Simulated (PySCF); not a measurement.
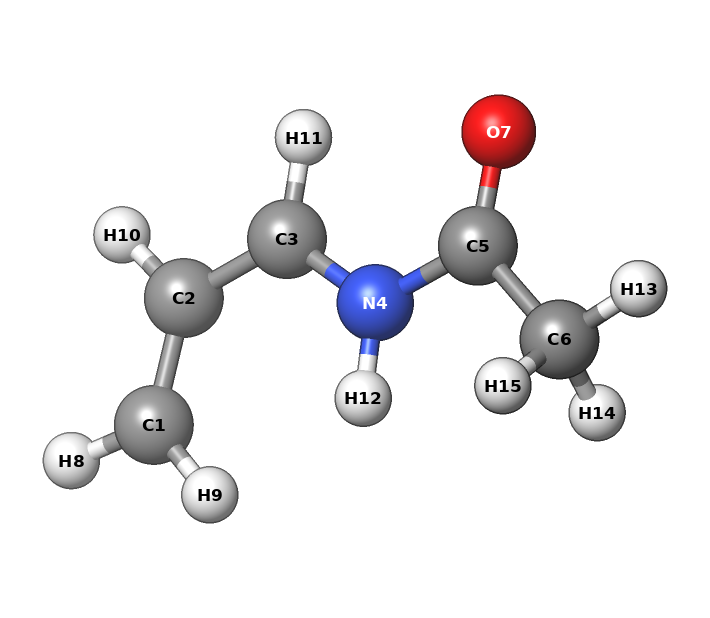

Charge 0, doublet. The computed structure is the end point of a GFN2-xTB optimisation. No frequency run is at hand to confirm it as a minimum. Level of theory: UKS B3LYP, pcH-1 on C H N O, non-relativistic (PySCF 2.14.0).

Give the isotropic hyperfine couplings (Fermi-contact term alone) of C1, C2, C3, N4, C5, C6, O7, H8, H9, H10, H11, H12, H13, H14, H15.

```
atom  isotope  a_iso (MHz)
  C1      13C         48.2
  C2      13C        −42.3
  C3      13C         48.9
  N4      14N         −1.6
  C5      13C          0.1
  C6      13C         −2.5
  O7      17O         −3.7
  H8       1H        −37.5
  H9       1H        −35.2
 H10       1H          9.4
 H11       1H        −39.9
 H12       1H         −5.2
 H13       1H         −0.4
 H14       1H          6.3
 H15       1H          6.4
```

Cost: the PySCF run behind this (15 atoms in its input) took 76 s (wall time) on one thread of Arm Neoverse N1, with a peak memory of 0.91 GiB. The host was shared with other jobs.
